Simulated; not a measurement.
# Run report: GaP, geometry relaxation

The run: geometry relaxation of GaP (2 atoms in the cell). Method and program: DFT, LDA, PAW with the program's default frozen-core files, scalar-relativistic, no spin polarisation.

The structure was built on a prototype by a generator; it need not be a known phase. It belongs to a series of runs on one base structure; here: bulk cell relaxed. Figures and captions count atoms from 1; the log counts them from 0 in places.

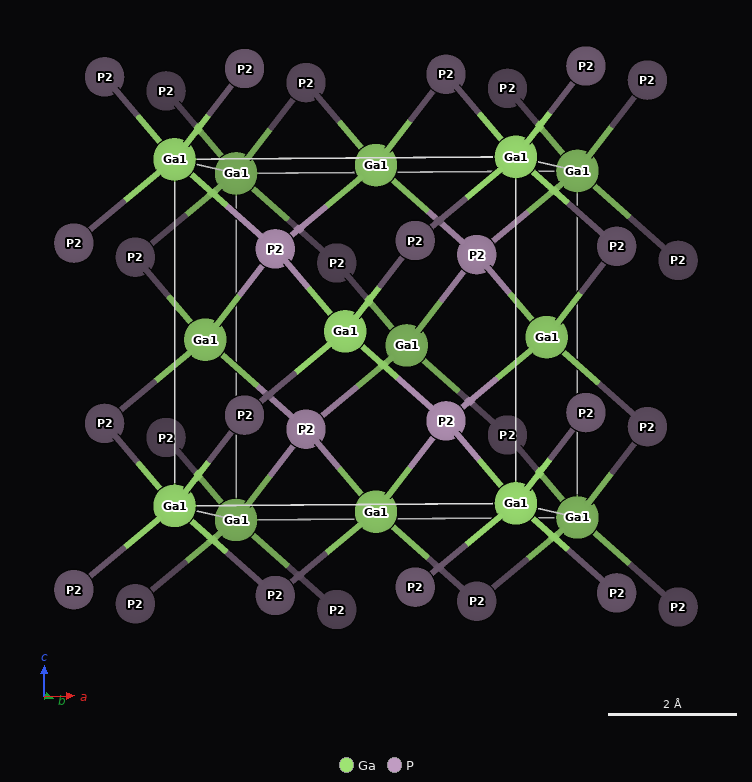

**Figure 1.** The structure as given in the input (ball-and-stick view of the cell 4 times as large as that of the calculation, set on its symmetry axes, seen at an oblique angle; neighbours outside the cell are drawn fainter; atoms are numbered from 1 in the order of the input). Near neighbours in the crystal (not all of them lie inside the picture): Ga has 4 P at 2.35 Å; P has 4 Ga at 2.35 Å.

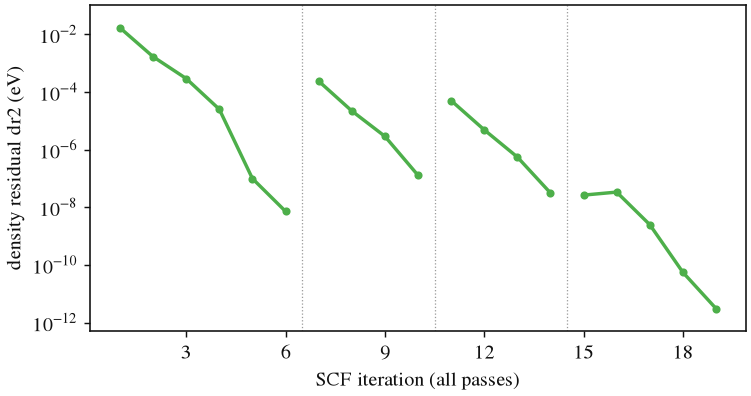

**Figure 2.** Convergence of the self-consistent field: density residual dr2 against the SCF iteration. The dotted lines part the SCF passes of the relaxation: geometry steps, rejected trials and re-solves on a re-selected basis. The passes take 6, 4, 4 and 5 iterations.

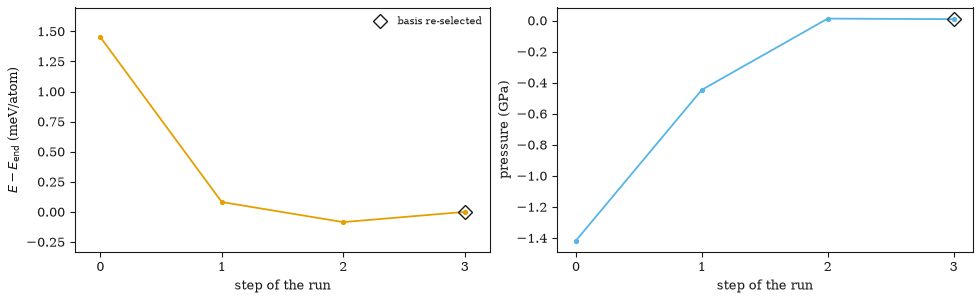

**Figure 3.** Progress of the relaxation, step by step (the first geometry is step 0 here and step 1 in the log).

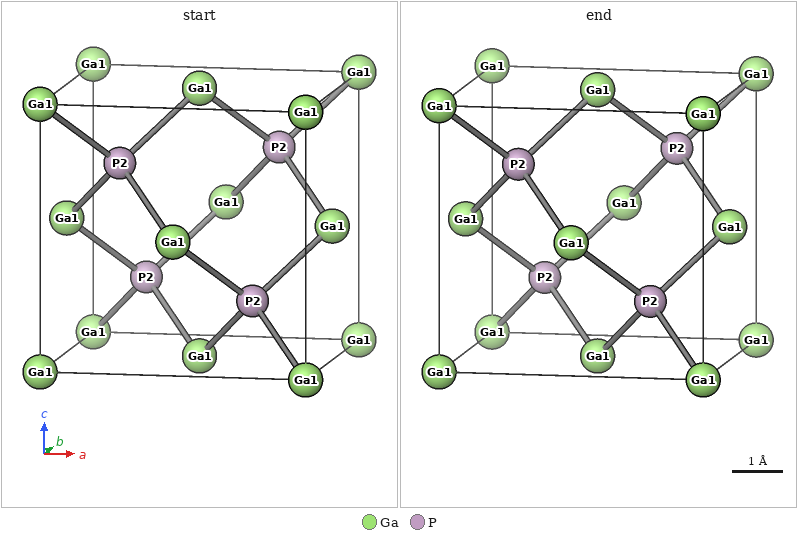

**Figure 4.** Before (left) and after (right) the relaxation, at one scale (ball-and-stick view of the cell 4 times as large as that of the calculation, set on its symmetry axes, seen slightly off an axis). The atoms keep their places relative to the cell (all moves are under 0.005 Å). The drawn cell changes as follows: a = b = c 5.421 → 5.391 Å (−0.5 %); the volume changes by −1.6 %. Distances before and after: Ga1–P2 2.347 → 2.334 Å. The space group stays F-43m (No. 216). After 2 geometry steps the energy has fallen by 1.5 meV per atom. All forces vanish by symmetry, so only the cell relaxes. Pressure: −1.42 GPa at the start and 0.01 GPa at the end. A last SCF at the same geometry on a re-selected plane-wave basis shifts the energy by +0.1 meV per atom. (Atoms are counted from 1 in the order of the input.)

The input that produced these results follows, with the program's output.

Input:
```yaml
crystal:
  lattice:
    - [0.0, 2.7103316823, 2.7103316823]
    - [2.7103316823, 0.0, 2.7103316823]
    - [2.7103316823, 2.7103316823, 0.0]
  atoms:
    - { symbol: Ga, position: [0.0, 0.0, 0.0] }
    - { symbol: P, position: [0.25, 0.25, 0.25] }
kpoints:
  mp_grid: { grid: [11, 11, 11] }
scf:
  occupations: { method: fermi_dirac, width: 0.02 }
hamiltonian:
  xc: lda
  pseudopotentials: { kind: paw }
output:
  forces: true
  stress: true
relax:
  f_tol: 0.005
  max_steps: 40
  cell: {}
```

Command:
```bash
dft run input.yaml --threads 2 --pin off --max-ram 4096MiB --backend cpu --events-out ev --progress --plain --runs-dir out
```

What the program printed:
```
Engine: dft, x86_64-unknown-linux-gnu
Pseudopotentials: kind: paw
Pseudopotential: Ga, paw, valence charge 13, recommended cutoff 420 eV (normal), Ga.paw
Pseudopotential: P, paw, valence charge 5, recommended cutoff 420 eV (normal), P.paw
Functional definition: SPW92
  exchange = slater_x
  correlation = pw_c
Crystal: 2 atoms, lattice volume = 39.820 Å³
Basis set: ecut = 420 eV, 749 PW (Γ)
Bands: 13, of which v1, the nominal top of the filled ones, is band 9 counted from 1 (8 counted from 0)
Symmetry: 24 space group operations
Space group: F-43m (ITA 216), of the structure as read, at distance tolerance 3.4e-5 Å
k-points: 56 of 1331 (time reversal used)
Non-local potential: Ga, projectors of the file, l = 0: 2, l = 1: 2, l = 2: 3, l = 3: 1
Non-local potential: P, projectors of the file, l = 0: 2, l = 1: 2, l = 2: 2
PAW form: soft (Blöchl's): semilocal exchange-correlation on the pseudo side does not see the compensation charge
PAW frozen core: Ga, regenerated for the run's functional, and the local potential with it (the file was generated under x = pbe(κ = 0.804, μ = 0.2195149727645171), c = pbe(β = 0.06672455060314922))
PAW frozen core: P, regenerated for the run's functional, and the local potential with it (the file was generated under x = pbe(κ = 0.804, μ = 0.2195149727645171), c = pbe(β = 0.06672455060314922))
PAW one-centre angular grid: Ga, 590 points (default); XC on 64 Gauss nodes
PAW one-centre angular grid: P, 110 points (default); XC on 64 Gauss nodes
Initial density: superposition of atomic densities (neutral atoms: chi_scale 0, normalization atom), corrected by the library's trained network
Initial wavefunctions: pseudopotential atomic-orbital guess
Functional: x = slater, c = lda
SCF iter   1: F=—  HF=-4433.771610 eV  |F-HF|=—  |Δ(HF+E_count)|=         —  Δρ=6.45e-3  dr2=1.69e-2  ethr=1.77e-3  ⟨swp⟩=6.5  Hψ=5028  notcnv=0
preconditioner: auto → none  [insulator: Δε(μ)=1.367 eV  Ē_g=15.572 eV  σ=0.020 eV  W_gap=1.00  n_scr=14 (ndim 8)  ℏωp=25.0 eV  f_vac=0.011  D(μ)=0.00/eV (n_scr^D=0)  ε∞_Penn≈3.6]
SCF iter   2: F=—  HF=-4433.765842 eV  |F-HF|=—  |Δ(HF+E_count)|=   5.77e-3  Δρ=3.11e-3  dr2=1.68e-3  ethr=9.36e-5  ⟨swp⟩=3.0  Hψ=1621  notcnv=0
SCF iter   3: F=—  HF=-4433.765409 eV  |F-HF|=—  |Δ(HF+E_count)|=   4.34e-4  Δρ=9.93e-4  dr2=2.93e-4  ethr=9.33e-6  ⟨swp⟩=2.0  Hψ=1456  notcnv=0
SCF iter   4: F=—  HF=-4433.765304 eV  |F-HF|=—  |Δ(HF+E_count)|=   1.05e-4  Δρ=3.77e-4  dr2=2.52e-5  ethr=1.63e-6  ⟨swp⟩=2.0  Hψ=1365  notcnv=0
SCF iter   5: F=—  HF=-4433.765300 eV  |F-HF|=—  |Δ(HF+E_count)|=   3.37e-6  Δρ=1.98e-5  dr2=9.93e-8  ethr=1.40e-7  ⟨swp⟩=2.9  Hψ=1249  notcnv=0
SCF iter   6: F=-4433.765300 eV  HF=-4433.765300 eV  |F-HF|=5.66e-9  |Δ(HF+E_count)|=   1.30e-8  Δρ=3.99e-6  dr2=7.23e-9  ethr=5.51e-10  ⟨swp⟩=2.9  Hψ=2925  notcnv=0
SCF 1 converged in 6 iterations: F = -4433.765300 eV  dr2 = 7.23e-9
  greatest PAW one-centre occupation: 0.994 electrons in one spin orbital (limit 2), on the Ga atom at site 0 (counted from 0), in its partial waves of l = 2
relax step   1: F+E_penalty+E_count = -4433.76530045 eV  Δ(F+E_penalty+E_count) = +0.000e0 eV  max|allowed force component| = 2.591e-16 eV/Å  Δτ_max = 0.0000 Å  P = -1.417 GPa  Ω = 39.820 Å³  (6 SCF iters, dr2 threshold 1.00e-7 eV, accepted)
Crystal: 2 atoms, lattice volume = 39.373 Å³
Initial density: handed on by an earlier stage of this run
Initial wavefunctions: those handed on with the density
iter 1 solved again at ethr=1.22e-6 eV; its pass at ethr=3.10e-3 eV (dr2=2.19e-4 eV) is discarded
SCF iter   1: F=—  HF=-4433.768127 eV  |F-HF|=—  |Δ(HF+E_count)|=         —  Δρ=6.57e-4  dr2=2.39e-4  ethr=1.22e-6  ⟨swp⟩=2.1  Hψ=5364  notcnv=0
preconditioner: auto → none  [insulator: Δε(μ)=1.413 eV  Ē_g=15.603 eV  σ=0.020 eV  W_gap=1.00  n_scr=14 (ndim 8)  ℏωp=25.1 eV  f_vac=0.002  D(μ)=0.00/eV (n_scr^D=0)  ε∞_Penn≈3.6]
SCF iter   2: F=—  HF=-4433.768046 eV  |F-HF|=—  |Δ(HF+E_count)|=   8.04e-5  Δρ=2.37e-4  dr2=2.21e-5  ethr=1.22e-6  ⟨swp⟩=2.0  Hψ=936  notcnv=0
SCF iter   3: F=—  HF=-4433.768042 eV  |F-HF|=—  |Δ(HF+E_count)|=   4.17e-6  Δρ=9.03e-5  dr2=2.90e-6  ethr=1.23e-7  ⟨swp⟩=2.9  Hψ=1252  notcnv=0
SCF iter   4: F=-4433.768041 eV  HF=-4433.768041 eV  |F-HF|=2.46e-7  |Δ(HF+E_count)|=   9.13e-7  Δρ=2.50e-5  dr2=1.29e-7  ethr=1.11e-9  ⟨swp⟩=3.9  Hψ=3259  notcnv=0
SCF 2 converged in 4 iterations: F = -4433.768041 eV  dr2 = 1.29e-7
relax step   2: F+E_penalty+E_count = -4433.76804084 eV  Δ(F+E_penalty+E_count) = -2.740e-3 eV  max|allowed force component| = 4.279e-17 eV/Å  Δτ_max = 0.0000 Å  P = -0.446 GPa  Ω = 39.373 Å³  energy of the carried Pulay correction = +1.299e-4 eV  (4 SCF iters, dr2 threshold 2.00e-7 eV, accepted)
Crystal: 2 atoms, lattice volume = 39.171 Å³
iter 1 solved again at ethr=2.59e-7 eV; its pass at ethr=3.10e-3 eV (dr2=4.67e-5 eV) is discarded
SCF iter   1: F=—  HF=-4433.768393 eV  |F-HF|=—  |Δ(HF+E_count)|=         —  Δρ=3.03e-4  dr2=5.05e-5  ethr=2.59e-7  ⟨swp⟩=2.3  Hψ=5177  notcnv=0
preconditioner: auto → none  [insulator: Δε(μ)=1.398 eV  Ē_g=15.628 eV  σ=0.020 eV  W_gap=1.00  n_scr=14 (ndim 8)  ℏωp=25.2 eV  f_vac=0.002  D(μ)=0.00/eV (n_scr^D=0)  ε∞_Penn≈3.6]
SCF iter   2: F=—  HF=-4433.768376 eV  |F-HF|=—  |Δ(HF+E_count)|=   1.69e-5  Δρ=1.14e-4  dr2=4.87e-6  ethr=2.59e-7  ⟨swp⟩=2.0  Hψ=952  notcnv=0
SCF iter   3: F=—  HF=-4433.768375 eV  |F-HF|=—  |Δ(HF+E_count)|=   1.28e-6  Δρ=3.84e-5  dr2=5.54e-7  ethr=2.71e-8  ⟨swp⟩=2.7  Hψ=1169  notcnv=0
SCF iter   4: F=-4433.768375 eV  HF=-4433.768375 eV  |F-HF|=5.93e-8  |Δ(HF+E_count)|=   1.46e-7  Δρ=1.24e-5  dr2=3.14e-8  ethr=1.11e-9  ⟨swp⟩=5.0  Hψ=2609  notcnv=0
SCF 3 converged in 4 iterations: F = -4433.768375 eV  dr2 = 3.14e-8
relax step   3: F+E_penalty+E_count = -4433.76837465 eV  Δ(F+E_penalty+E_count) = -3.338e-4 eV  max|allowed force component| = 7.864e-17 eV/Å  Δτ_max = 0.0000 Å  P = +0.013 GPa  Ω = 39.171 Å³  energy of the carried Pulay correction = +1.891e-4 eV  (4 SCF iters, dr2 threshold 2.00e-7 eV, accepted)
Initial wavefunctions: pseudopotential atomic-orbital guess (no wavefunctions were taken with the density)
iter 1 solved again at ethr=1.48e-6 eV; its pass at ethr=3.10e-3 eV (dr2=2.66e-4 eV) is discarded
SCF iter   1: F=—  HF=-4433.768208 eV  |F-HF|=—  |Δ(HF+E_count)|=         —  Δρ=1.75e-5  dr2=2.64e-8  ethr=1.48e-6  ⟨swp⟩=3.0  Hψ=6772  notcnv=0
eigensolver tolerance schedule: the retry pair's looser diagonalisation over-reported the residual by 10096.79 of it (diagonalisation noise at an unbounded share of the residual, at the tolerance the schedule requests for it); recorded, not acted on — ethr = c·dr2/N_el stays at c = 1.0e-1
preconditioner: auto → none  [insulator: Δε(μ)=1.394 eV  Ē_g=15.628 eV  σ=0.020 eV  W_gap=1.00  n_scr=14 (ndim 8)  ℏωp=25.2 eV  f_vac=0.003  D(μ)=0.00/eV (n_scr^D=0)  ε∞_Penn≈3.6]
SCF iter   2: F=—  HF=-4433.768205 eV  |F-HF|=—  |Δ(HF+E_count)|=   2.92e-6  Δρ=1.35e-5  dr2=3.36e-8  ethr=1.46e-10  ⟨swp⟩=3.6  Hψ=1763  notcnv=0
SCF iter   3: F=—  HF=-4433.768205 eV  |F-HF|=—  |Δ(HF+E_count)|=   3.95e-9  Δρ=4.77e-6  dr2=2.49e-9  ethr=1.46e-10  ⟨swp⟩=2.0  Hψ=1266  notcnv=0
SCF iter   4: F=—  HF=-4433.768205 eV  |F-HF|=—  |Δ(HF+E_count)|=  1.97e-10  Δρ=5.84e-7  dr2=5.52e-11  ethr=1.39e-11  ⟨swp⟩=2.0  Hψ=1236  notcnv=0
SCF iter   5: F=-4433.768205 eV  HF=-4433.768205 eV  |F-HF|=1.82e-12  |Δ(HF+E_count)|=  1.73e-11  Δρ=1.72e-7  dr2=3.06e-12  ethr=1.00e-12  ⟨swp⟩=6.0  Hψ=3094  notcnv=0
SCF 4 converged in 5 iterations: F = -4433.768205 eV  dr2 = 3.06e-12
relax step   4: F+E_penalty+E_count = -4433.76820477 eV  Δ(F+E_penalty+E_count) = +1.699e-4 eV  max|allowed force component| = 7.517e-17 eV/Å  Δτ_max = 0.0000 Å  P = +0.009 GPa  Ω = 39.171 Å³  stress off target by 9.05e-3 GPa  SCF on the basis re-selected at this cell (its energy is not comparable with the rows above)  (5 SCF iters)
basis re-selected at this cell: Δ(F+E_penalty+E_count) = +1.699e-4 eV, ΔP = -0.004 GPa vs the last step (what re-selecting the basis moved, of the pressure what is left beyond the Pulay correction that the steps carried, after the strain that the cell walked since its last selection, with what the two solves' SCF thresholds leave and, on support functions, any second-order correction that the steps lacked; it is no measure of the basis error at this ecutwfc). This SCF's stress stands 9.05e-3 GPa from its target on what of the cell is left free (relax.cell.stress_tol is 5.00e-2 GPa) and its largest allowed force component is 7.52e-17 eV/Å (relax.f_tol is 5.00e-3 eV/Å): within both
SCF converged after 5 iterations
Free energy (F): -4433.768205 eV
Harris-Foulkes:  -4433.768205 eV  (|F-HF|=1.82e-12)
Internal energy: -4433.768205 eV  (E = F + TS)
E sigma→0 (E₀):  -4433.768205 eV
Fermi energy:    7.951714 eV
--- Per-component energies (eV) ---
  E_band       = -58.346591
  E_kinetic    = 187.684558
  E_local      = -2183.775735  (includes V_loc(G=0)·N_el)
  E_nonlocal   = 462.034292
  E_hartree    = 1008.979144
  E_xc         = -130.663568
  E_vxc        = -120.350994  (∫ρ·V_xc dr)
  E_paw        = -2452.758422  (= ΣΔE_a)
  E_vpaw       = -421.896841  (= ΣTr[D̂ρ^β])
  E_aug_tail   = -0.000127  (compensation charges beyond the density's cutoff)
  E_ewald      = -1327.114178
  E_core_change = 1.845831  (= ΣΔE_core)
  E_smearing   = -0.000000  (= −TS)
  E_closure    = 0.000000  (closes the sum)
  Σ components = -4433.768205   (vs F -4433.768205, Δ=0.00e0)
--- Forces (eV/Å), atoms counted from 1 ---
  atom   1  Ga    -0.00000000     0.00000000    -0.00000000
  atom   2  P     -0.00000000     0.00000000     0.00000000
  max |Σ_I F_I| component: 1.02e-16 eV/Å
--- Stress (GPa, compression-positive) ---
        0.009052       0.000000       0.000000
        0.000000       0.009052       0.000000
        0.000000       0.000000       0.009052
  P = ⅓ Tr σ = 0.0091 GPa (0.091 kbar)
--- Relaxed structure (3 steps of the walk, 3 accepted, 1 SCFs on fresh bases) ---
  F+E_penalty+E_count = -4433.76820477 eV   max|allowed force component| = 7.517e-17 eV/Å   (the final SCF, on the basis selected at the relaxed cell)
  cell:  # Å, volume = 39.1711 Å³
    - [1.1209818472370299e-33, 2.6955371980045477, 2.6955371980045477]
    - [2.6955371980045477, 3.923436465329605e-33, 2.6955371980045477]
    - [2.6955371980045477, 2.6955371980045477, 4.127251346645429e-33]
  atoms:
    - { symbol: Ga, position: [-7.2983338532541035e-34, 7.772059377197574e-34, 7.890490758183442e-34] }
    - { symbol: P, position: [0.25, 0.25, 0.25] }
```

Trajectory as extended XYZ (Å, eV, eV/Å), 4 frames, from step=1 to step=4:
```
2
Lattice="0.0000 2.7103 2.7103 2.7103 0.0000 2.7103 2.7103 2.7103 0.0000" Properties=species:S:1:pos:R:3:forces:R:3 step=1 energy=-4433.76530 pressure_GPa=-1.42
Ga    0.0000    0.0000    0.0000    0.0000   0.0000   0.0000
P     1.3552    1.3552    1.3552    0.0000   0.0000   0.0000
2
Lattice="0.0000 2.7002 2.7002 2.7002 0.0000 2.7002 2.7002 2.7002 0.0000" Properties=species:S:1:pos:R:3:forces:R:3 step=2 energy=-4433.76804 pressure_GPa=-0.45
Ga    0.0000    0.0000    0.0000    0.0000   0.0000   0.0000
P     1.3501    1.3501    1.3501    0.0000   0.0000   0.0000
2
Lattice="0.0000 2.6955 2.6955 2.6955 0.0000 2.6955 2.6955 2.6955 0.0000" Properties=species:S:1:pos:R:3:forces:R:3 step=3 energy=-4433.76837 pressure_GPa=0.01
Ga    0.0000    0.0000    0.0000    0.0000   0.0000   0.0000
P     1.3478    1.3478    1.3478    0.0000   0.0000   0.0000
2
Lattice="0.0000 2.6955 2.6955 2.6955 0.0000 2.6955 2.6955 2.6955 0.0000" Properties=species:S:1:pos:R:3:forces:R:3 step=4 energy=-4433.76821 pressure_GPa=0.01
Ga    0.0000    0.0000    0.0000    0.0000   0.0000   0.0000
P     1.3478    1.3478    1.3478    0.0000   0.0000   0.0000
```

Results in brief:

```csv
quantity,value
outcome,converged
space group (tolerance 0.01 Å),F-43m (216)
electrons treated,18
free energy,−4433.7682 eV
Fermi energy,7.952 eV
pressure,0.01 GPa
final volume,39.17 Å³
largest force (length of the vector) at the end,under 0.001 eV/Å
final cell,"a = 3.812 Å, b = 3.812 Å, c = 3.812 Å, α = 60.00°, β = 60.00°, γ = 60.00°"
hardware,"2 threads of Intel Xeon (Granite Rapids), 32 GiB of memory available, shared host"
wall time,4.3 s (CPU time 8.2 s)
peak memory,0.41 GiB
```
